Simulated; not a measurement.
```sh
dft run in.yaml --threads 2 --pin off --events-out ev --progress --plain --max-ram 4352MiB
```

```yaml
crystal:
  periodic: [false, false, false]
  atoms:
    - {symbol: Na, position_ang: [2.554468, -1.539149, -1.170825]}
    - {symbol: N, position_ang: [0.937670, 0.036911, -0.510490]}
    - {symbol: Si, position_ang: [0.082510, -0.455511, 0.981059]}
    - {symbol: H, position_ang: [0.280381, 0.175229, -1.275188]}
    - {symbol: H, position_ang: [1.390230, 0.940079, -0.386447]}
    - {symbol: H, position_ang: [-0.935212, 0.528879, 1.405779]}
    - {symbol: H, position_ang: [1.150250, -0.612037, 1.996986]}
    - {symbol: H, position_ang: [-0.526301, -1.766848, 0.654873]}
basis:
  gaussian: {orbitals: def2-TZVPP}
total_charge: 1
hamiltonian: {xc: pbe, dispersion: d4}
```

What structure does this define?

The species is H5NNaSi(+). The point group is Cs. Coordination: 1 N tetrahedral; 1 Si tetrahedral.

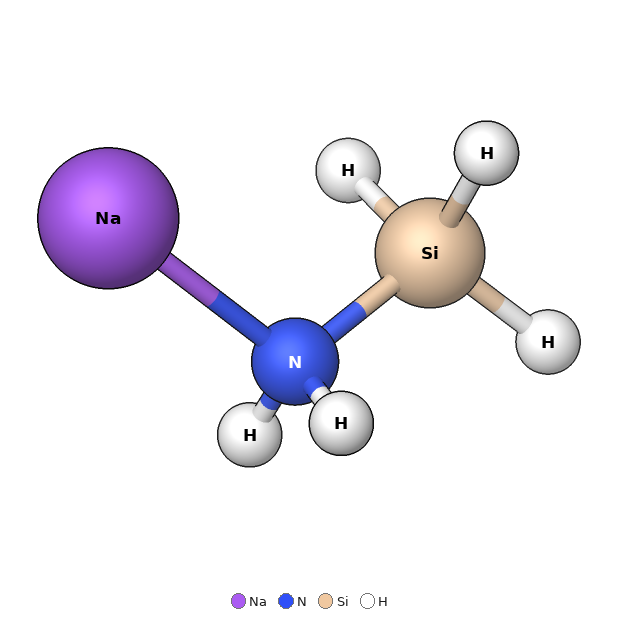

Cost: the PBE-D4/def2-TZVPP run behind this (8 atoms in its input) needed 0.75 s (wall time) on 2 threads of AMD EPYC 9R45. The host was shared with other jobs. The program was a development build.
